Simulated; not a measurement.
# KNi3: what a guessed cell relaxes into, part 3 of 4

Where does this trial cell of KNi3 go when cell and atoms are let free?

DFT PBE, scalar-relativistic, plane waves, PAW. The steps go on from the part before.

**4. Full relaxation**

The end of the coarse run is made exact in the group found at a tolerance of 0.06 Å and reduced to its primitive cell.

File input.yaml:

```yaml
crystal:
  lattice:
    - [2.6882848311, 0.0, 0.0]
    - [-1.3441424156, 2.3281229564, 0.0]
    - [0.0, 0.0, 9.3319490561]
  atoms:
    - { symbol: K, position: [0.0, 0.0, 0.0] }
    - { symbol: Ni, position: [0.6666666667, 0.3333333333, 0.7053083633], spin: 0.6 }
    - { symbol: Ni, position: [0.3333333333, 0.6666666667, 0.2946916367], spin: 0.6 }
    - { symbol: Ni, position: [0.0, 0.0, 0.5], spin: 0.6 }
basis:
  ecutwfc: 420
kpoints:
  mp_grid: { grid: [18, 18, 6] }
hamiltonian:
  xc: pbe
scf:
  occupations: { method: gaussian, width: 0.1 }
output:
  forces: true
  stress: true
  eigenvalues: true
  populations: true
  write_density: true
  write_potential: true
  elf: true
  volumetric_format: npy
magnetization:
  spin_polarized: true
relax:
  adjacent_minimum: "off"
  f_tol: 0.01
  max_steps: 80
  cell: { stress_tol: 0.05 }
```

The run is started by

```sh
> dft run input.yaml --threads 1 --pin off --max-ram 2560MiB --backend cpu --events-out ev --progress --plain --runs-dir out
```

Output:

```text
Warning: RAYON_NUM_THREADS=1 ignored (pool sized by the plan → 1); use --threads N
Engine: dft, x86_64-unknown-linux-gnu
Pseudopotentials: kind: paw
Pseudopotential: K, paw, valence charge 9, recommended cutoff 420 eV (normal), K.paw
Pseudopotential: Ni, paw, valence charge 18, recommended cutoff 420 eV (normal), Ni.paw
Functional definition: PBE
  parameter kappa = 0.804
  parameter beta = 0.06672455060314922
  exchange = pbe_x(kappa = kappa, mu = beta*pi^2/3)
  correlation = pbe_c(beta = beta)
Crystal: 4 atoms, lattice volume = 58.405 Å³
Basis set: ecut = 420 eV, 1153 PW (Γ), exchange–correlation on 36×36×128 points (8 copies of the dense FFT grid, shifted against one another)
Bands: 39, of which v1, the nominal top of the filled ones, is band 32 counted from 1 (31 counted from 0)
Symmetry: 12 space group operations
Space group: P-3m1 (ITA 164), of the structure as read, at distance tolerance 3.9e-5 Å
Magnetic group: BNS 164.85 (UNI 1315), of the structure as read, at distance tolerance 3.9e-5 Å
k-points: 202 of 1944
Non-local potential: K, projectors of the file, l = 0: 3, l = 1: 2, l = 2: 2
Non-local potential: Ni, projectors of the file, l = 0: 3, l = 1: 2, l = 2: 3, l = 3: 1
PAW form: soft (Blöchl's): semilocal exchange-correlation on the pseudo side does not see the compensation charge
PAW one-centre angular grid: K, 110 points (default); XC on 64 Gauss nodes
PAW one-centre angular grid: Ni, 590 points (default); XC on 64 Gauss nodes
Initial density: superposition of atomic densities (chi_scale 0.1, normalization cell, long waves 2 % of neutral atoms (reshape's long-wave potential 1.02 eV rms, cloud 3.27 Å wide))
Starting moments: Σ|m| = 1.8 μB on 3 of 4 sites
Initial wavefunctions: pseudopotential atomic-orbital guess
Functional: x = pbe(κ = 0.804, μ = 0.2195149727645171), c = pbe(β = 0.06672455060314922)
SCF iter   1: F=—  HF=-19064.376298 eV  |F-HF|=—  |Δ(HF+E_count)|=         —  Δρ=1.71e-1 (↑1.34e-1 ↓1.71e-1)  dr2=2.28e2  dr2_m=2.98e-1  M=2.073 μB ∫|m|=2.195 μB  β_m=0.30  ethr=3.10e-3  ⟨swp⟩=8.3  Hψ=72948  notcnv=0
Mixer restart at iter 1: flushing history
preconditioner: auto → Kerker (q_TF=auto, 2.763 Å⁻¹)  [metal: Δε(μ)=0.003 eV  Ē_g=6.955 eV  σ=0.100 eV  W_gap=0.02  n_scr=14 (ndim 8)  ℏωp=29.6 eV  f_vac=0.000  D(μ)=9.13/eV (n_scr^D=134)]
spin=Collinear: Kerker preconditioning applied to the charge; magnetization (m = ρ↑ − ρ↓) channel mixes plain (no charge-response kernel on spin).
SCF iter   2: F=—  HF=-19053.763971 eV  |F-HF|=—  |Δ(HF+E_count)|=    1.06e1  Δρ=6.19e-2 (↑6.19e-2 ↓3.75e-2)  dr2=3.64e1  dr2_m=4.32e-1  M=2.198 μB ∫|m|=2.397 μB  β_m=0.30  ethr=3.10e-3  ⟨swp⟩=3.8  Hψ=40238  notcnv=0  defer=409
SCF iter   3: F=—  HF=-19053.135111 eV  |F-HF|=—  |Δ(HF+E_count)|=   6.29e-1  Δρ=3.23e-2 (↑3.23e-2 ↓3.11e-2)  dr2=1.98e1  dr2_m=2.33e-1  M=2.159 μB ∫|m|=2.447 μB  β_m=0.38  ethr=3.10e-3  ⟨swp⟩=2.5  Hψ=30309  notcnv=0  defer=488
SCF iter   4: F=—  HF=-19053.454882 eV  |F-HF|=—  |Δ(HF+E_count)|=   3.20e-1  Δρ=2.34e-2 (↑1.86e-2 ↓2.34e-2)  dr2=1.09e0  dr2_m=2.38e-2  M=1.884 μB ∫|m|=2.404 μB  β_m=0.51  ethr=3.10e-3  ⟨swp⟩=3.3  Hψ=27281  notcnv=0  defer=506
SCF iter   5: F=—  HF=-19054.072250 eV  |F-HF|=—  |Δ(HF+E_count)|=   6.17e-1  Δρ=2.55e-2 (↑1.12e-2 ↓2.55e-2)  dr2=6.40e-1  dr2_m=4.75e-2  M=1.672 μB ∫|m|=2.233 μB  β_m=0.62  ethr=1.73e-3  ⟨swp⟩=2.1  Hψ=26819  notcnv=0  defer=683
SCF iter   6: F=—  HF=-19054.233128 eV  |F-HF|=—  |Δ(HF+E_count)|=   1.61e-1  Δρ=3.21e-2 (↑2.15e-2 ↓3.21e-2)  dr2=1.22e0  dr2_m=3.82e-2  M=1.561 μB ∫|m|=2.076 μB  β_m=0.48  ethr=1.02e-3  ⟨swp⟩=3.0  Hψ=27154  notcnv=0  defer=696
SCF iter   7: F=—  HF=-19054.136075 eV  |F-HF|=—  |Δ(HF+E_count)|=         —  Δρ=6.49e-3 (↑4.09e-3 ↓6.49e-3)  dr2=2.62e-2  dr2_m=1.09e-2  M=1.557 μB ∫|m|=2.045 μB  β_m=0.48  ethr=1.02e-3  ⟨swp⟩=2.7  Hψ=26613  notcnv=0  defer=712
SCF iter   8: F=—  HF=-19054.140001 eV  |F-HF|=—  |Δ(HF+E_count)|=   3.93e-3  Δρ=3.01e-3 (↑2.67e-3 ↓3.01e-3)  dr2=1.31e-2  dr2_m=2.47e-3  M=1.553 μB ∫|m|=2.034 μB  β_m=0.74  ethr=4.17e-5  ⟨swp⟩=1.6  Hψ=17847  notcnv=0  defer=710
SCF iter   9: F=—  HF=-19054.143060 eV  |F-HF|=—  |Δ(HF+E_count)|=   3.06e-3  Δρ=1.41e-3 (↑1.36e-3 ↓1.41e-3)  dr2=5.07e-3  dr2_m=1.77e-4  M=1.528 μB ∫|m|=1.999 μB  β_m=0.87  ethr=2.09e-5  ⟨swp⟩=2.0  Hψ=21725  notcnv=0  defer=713
SCF iter  10: F=—  HF=-19054.142643 eV  |F-HF|=—  |Δ(HF+E_count)|=   4.17e-4  Δρ=1.21e-3 (↑4.11e-4 ↓1.21e-3)  dr2=1.51e-3  dr2_m=1.77e-4  M=1.523 μB ∫|m|=1.985 μB  β_m=0.83  ethr=8.05e-6  ⟨swp⟩=1.7  Hψ=18612  notcnv=0  defer=712
SCF iter  11: F=—  HF=-19054.142541 eV  |F-HF|=—  |Δ(HF+E_count)|=   1.01e-4  Δρ=5.67e-4 (↑3.71e-4 ↓5.67e-4)  dr2=3.43e-4  dr2_m=3.99e-5  M=1.524 μB ∫|m|=1.987 μB  β_m=0.92  ethr=2.40e-6  ⟨swp⟩=2.0  Hψ=19685  notcnv=0  defer=711
SCF iter  12: F=—  HF=-19054.142499 eV  |F-HF|=—  |Δ(HF+E_count)|=   4.22e-5  Δρ=3.33e-4 (↑1.81e-4 ↓3.33e-4)  dr2=1.95e-4  dr2_m=4.58e-6  M=1.524 μB ∫|m|=1.989 μB  β_m=0.96  ethr=5.45e-7  ⟨swp⟩=2.0  Hψ=21403  notcnv=0  defer=711
SCF iter  13: F=—  HF=-19054.142509 eV  |F-HF|=—  |Δ(HF+E_count)|=   1.03e-5  Δρ=3.56e-4 (↑2.03e-4 ↓3.56e-4)  dr2=1.22e-4  dr2_m=3.75e-6  M=1.525 μB ∫|m|=1.992 μB  β_m=0.71  ethr=3.09e-7  ⟨swp⟩=2.0  Hψ=24338  notcnv=0  defer=711
SCF iter  14: F=—  HF=-19054.142486 eV  |F-HF|=—  |Δ(HF+E_count)|=   2.39e-5  Δρ=1.06e-4 (↑2.15e-5 ↓1.06e-4)  dr2=5.73e-6  dr2_m=1.36e-6  M=1.525 μB ∫|m|=1.992 μB  β_m=0.75  ethr=1.93e-7  ⟨swp⟩=2.0  Hψ=21392  notcnv=0  defer=711
SCF iter  15: F=—  HF=-19054.142485 eV  |F-HF|=—  |Δ(HF+E_count)|=   6.63e-7  Δρ=1.69e-5 (↑6.38e-6 ↓1.69e-5)  dr2=1.18e-7  dr2_m=2.64e-8  M=1.525 μB ∫|m|=1.992 μB  β_m=0.87  ethr=9.10e-9  ⟨swp⟩=2.1  Hψ=20041  notcnv=0  defer=711
SCF iter  16: F=—  HF=-19054.142485 eV  |F-HF|=—  |Δ(HF+E_count)|=   3.47e-8  Δρ=1.23e-5 (↑2.07e-6 ↓1.23e-5)  dr2=6.80e-8  dr2_m=2.16e-8  M=1.525 μB ∫|m|=1.992 μB  β_m=0.88  ethr=1.87e-10  ⟨swp⟩=2.0  Hψ=25613  notcnv=0  defer=711
SCF iter  17: F=—  HF=-19054.142485 eV  |F-HF|=—  |Δ(HF+E_count)|=   5.62e-9  Δρ=5.24e-6 (↑1.72e-6 ↓5.24e-6)  dr2=2.49e-8  dr2_m=1.98e-9  M=1.525 μB ∫|m|=1.992 μB  β_m=0.84  ethr=1.08e-10  ⟨swp⟩=2.0  Hψ=24104  notcnv=0  defer=711
SCF iter  18: F=-19054.142485 eV  HF=-19054.142485 eV  |F-HF|=1.28e-9  |Δ(HF+E_count)|=   1.36e-9  Δρ=8.73e-7 (↑7.04e-7 ↓8.73e-7)  dr2=1.41e-9  dr2_m=1.22e-11  M=1.525 μB ∫|m|=1.992 μB  ethr=3.96e-11  ⟨swp⟩=11.1  Hψ=104864  notcnv=0
SCF 1 converged in 18 iterations: F = -19054.142485 eV  dr2 = 1.41e-9
relax step   1: F+E_penalty+E_count = -19054.14248501 eV  Δ(F+E_penalty+E_count) = +0.000e0 eV  max|allowed force component| = 2.345e-2 eV/Å  Δτ_max = 0.0000 Å  P = -0.025 GPa  Ω = 58.405 Å³  (18 SCF iters, dr2 threshold 1.00e-7 eV, accepted)
[... 20 lines left out ...]
relax step   2: F+E_penalty+E_count = -19054.14257944 eV  Δ(F+E_penalty+E_count) = -9.443e-5 eV  max|allowed force component| = 5.893e-2 eV/Å  Δτ_max = 0.0066 Å  P = +0.178 GPa  Ω = 58.227 Å³  energy of the carried Pulay correction = +3.500e-5 eV  (11 SCF iters, dr2 threshold 4.00e-7 eV, accepted)
[... 15 lines left out ...]
relax step   3: F+E_penalty+E_count = -19054.14326715 eV  Δ(F+E_penalty+E_count) = -6.877e-4 eV  max|allowed force component| = 9.710e-4 eV/Å  Δτ_max = 0.0096 Å  P = +0.148 GPa  Ω = 58.395 Å³  energy of the carried Pulay correction = +1.975e-6 eV  (11 SCF iters, dr2 threshold 2.17e-7 eV, accepted)
[... 13 lines left out ...]
relax step   4: F+E_penalty+E_count = -19054.14331236 eV  Δ(F+E_penalty+E_count) = -4.521e-5 eV  max|allowed force component| = 2.115e-4 eV/Å  Δτ_max = 0.0010 Å  P = +0.002 GPa  Ω = 58.514 Å³  energy of the carried Pulay correction = -2.111e-5 eV  (9 SCF iters, dr2 threshold 8.32e-8 eV, accepted)
[... 19 lines left out ...]
relax step   5: F+E_penalty+E_count = -19054.14333152 eV  Δ(F+E_penalty+E_count) = -1.916e-5 eV  max|allowed force component| = 2.295e-4 eV/Å  Δτ_max = 0.0000 Å  P = +0.002 GPa  Ω = 58.514 Å³  stress off target by 2.50e-2 GPa  SCF on the basis re-selected at this cell (its energy is not comparable with the rows above)  (13 SCF iters)
basis re-selected at this cell: Δ(F+E_penalty+E_count) = -1.916e-5 eV, ΔP = +0.000 GPa vs the last step (what re-selecting the basis moved, of the pressure what is left beyond the Pulay correction that the steps carried, after the strain that the cell walked since its last selection, with what the two solves' SCF thresholds leave and, on support functions, any second-order correction that the steps lacked; it is no measure of the basis error at this ecutwfc). The dense FFT grid was sized anew with the basis: this SCF ran on 20×20×64 points, the steps before it on 18×18×64, so part of this shift can come from that change (see relax.cell in the input reference). This SCF's stress stands 2.50e-2 GPa from its target on what of the cell is left free (relax.cell.stress_tol is 5.00e-2 GPa) and its largest allowed force component is 2.29e-4 eV/Å (relax.f_tol is 1.00e-2 eV/Å): within both
SCF converged after 13 iterations
Magnetization: 1.5312 μB (32.2656 up, 30.7344 down)
Absolute magnetization: 1.9969 μB (∫|ρ↑−ρ↓|, with the PAW one-centre terms)
Spin contamination: 0.0514 ħ² per cell (⟨S²⟩ above its minimum at these occupations)
Per-site moments (μB) at R_I (Å): [(-0.031291617582992266, 1.1120495449418897), (0.518009093090324, 1.0146394383634272), (0.5180090930903241, 1.014639438363427), (0.7153441250613245, 1.014639438363427)]
Free energy (F): -19054.143332 eV
Harris-Foulkes:  -19054.143332 eV  (|F-HF|=1.46e-11)
Internal energy: -19054.124373 eV  (E = F + TS)
E sigma→0 (E₀):  -19054.133852 eV
Entropy (-TS):   -0.018959 eV (-4.740 meV/atom)
Fermi energy:    13.655162 eV
--- Per-component energies (eV) ---
  E_band       = -1117.216772
  E_kinetic    = 1102.502278
  E_local      = -16577.111146  (includes V_loc(G=0)·N_el)
  E_nonlocal   = 1927.930134
  E_hartree    = 7269.055104
  E_xc         = -387.598269
  E_vxc        = -490.312122  (∫ρ·V_xc dr)
  E_paw        = -5678.503106  (= ΣΔE_a)
  E_vpaw       = -1618.337907  (= ΣTr[D̂ρ^β])
  E_aug_tail   = 0.001828  (compensation charges beyond the density's cutoff)
  E_ewald      = -6710.401194
  E_smearing   = -0.018959  (= −TS)
  E_closure    = 0.000000  (closes the sum)
  Σ components = -19054.143332   (vs F -19054.143332, Δ=0.00e0)
--- Forces (eV/Å), atoms counted from 1 ---
  atom   1  K      0.00000000    -0.00000000     0.00000000
  atom   2  Ni     0.00000000    -0.00000000    -0.00022945
  atom   3  Ni    -0.00000000     0.00000000     0.00022945
  atom   4  Ni     0.00000000     0.00000000     0.00000000
  max |Σ_I F_I| component: 4.63e-18 eV/Å
--- Stress (GPa, compression-positive) ---
        0.016004      -0.000000       0.000000
        0.000000       0.016004       0.000000
        0.000000       0.000000      -0.025004
  P = ⅓ Tr σ = 0.0023 GPa (0.023 kbar)
--- Band table (eV; the first three rows and the last of 404) ---
  k-point 0 ↑: bands = ["-89.8049", "-89.4389", "-89.4384", "-50.3507", "-50.0776", "-50.0776", "-49.8452", "-49.8452", "-49.8439", "-49.8439", "-49.7229", "-49.7132", "-20.1279", "-3.1225", "-1.0693", "-1.0693", "6.0208", "8.2388", "9.3814", "11.4298", "11.4298", "11.4930", "11.6322", "11.6322", "11.9173", "11.9666", "11.9666", "12.0277", "12.6271", "12.6271", "12.7100", "12.7100", "13.1398", "13.1398", "14.8109", "15.5084", "18.9453", "18.9453", "20.9353"]
[... 3 lines left out ...]
--- Relaxed structure (4 steps of the walk, 4 accepted, 1 SCFs on fresh bases) ---
  F+E_penalty+E_count = -19054.14333152 eV   max|allowed force component| = 2.295e-4 eV/Å   (the final SCF, on the basis selected at the relaxed cell)
  cell:  # Å, volume = 58.5136 Å³
    - [2.6958776847076114, 2.8949051364377405e-11, 3.113685190893562e-33]
    - [-1.3479388423788763, 2.334698560437892, 1.910125157663684e-33]
    - [1.0808658086090005e-32, 1.3896846110687147e-32, 9.29662842933371]
  atoms:
    - { symbol: K, position: [2.0101833699035662e-35, 2.714400290890879e-35, -5.228178751142648e-20] }
    - { symbol: Ni, position: [0.666666666666667, 0.33333333333333337, 0.7048754697584604] }
    - { symbol: Ni, position: [0.33333333333333337, 0.6666666666666669, 0.2951245302415397] }
    - { symbol: Ni, position: [4.2357804565364766e-35, -1.9388573507066667e-35, 0.5] }
--- Löwdin populations: 4 sites ---
  site symbol       q [e]    m [muB]
     0      K      8.3564    -0.0196
     1     Ni     17.9398     0.5061
     2     Ni     17.9398     0.5061
     3     Ni     17.7825     0.6945
  spilling = 0.015579 (of n_electrons = 63.000000)
```

Wall time 3.1 min (1 thread of Intel Xeon 6975P-C (Granite Rapids), shared host); peak memory 0.88 GiB.

The steps of the relaxation:

```csv
step,E - E(step 1) (eV/cell),largest force component (eV/Å),pressure (GPa),volume (Å³)
1,0.0000,0.0234,-0.03,58.41
2,-0.0001,0.0589,0.18,58.23
3,-0.0008,0.0010,0.15,58.40
4,-0.0008,0.0002,0.00,58.51
5,-0.0008,0.0002,0.00,58.51
```

Step 1 is the start. Step 5 repeats the geometry before it on a plane-wave basis chosen anew for that cell, so its energy need not be comparable with the rows above.

|  | before | after | change |
| --- | --- | --- | --- |
| a (Å) | 2.688 | 2.696 | +0.3 % |
| b (Å) | 2.688 | 2.696 | +0.3 % |
| c (Å) | 9.332 | 9.297 | -0.4 % |
| volume (Å³/atom) | 14.60 | 14.63 | +0.2 % |
| shortest distance (Å) | 2.466 | 2.460 | -0.2 % |
| space group (0.01 Å) | P-3m1 | P-3m1 | same |

Forces and stress were held to the start's 12 operations: a distortion of lower symmetry was not tested.

Site by site:

```
atom  moment in the atom's sphere (μB)  Löwdin electrons
  K1                             -0.03              8.36
 Ni2                              0.52             17.94
 Ni3                              0.52             17.94
 Ni4                              0.72             17.78
```

The Löwdin counts miss 0.98 of the 63 electrons, which the atomic orbitals do not span, so they are no charges.

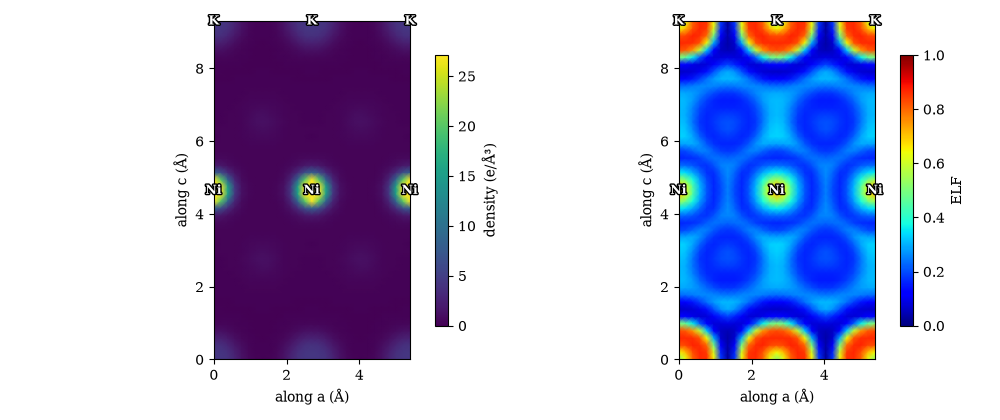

Density (left) and ELF (right) in a lattice plane of the grid's cell (edges 2.70 and 9.30 Å, at 0.000 of the third edge), which holds K and Ni. Only atoms in the plane are labelled; the density scale stops at 27.11 e/Å³. Both are smooth fields of the valence electrons: close to the nuclei they are not physical.

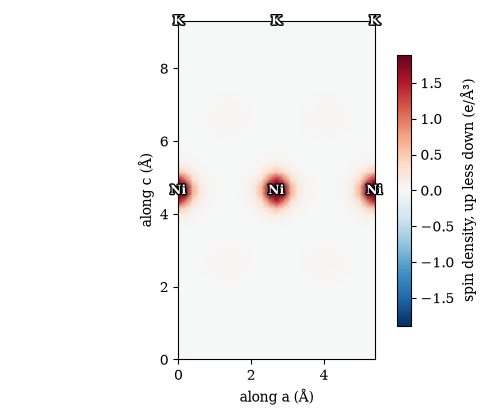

Spin density in a lattice plane of the grid's cell (edges 2.70 and 9.30 Å, at 0.000 of the third edge), which holds K and Ni.

(Continued in part 4 of 4.)
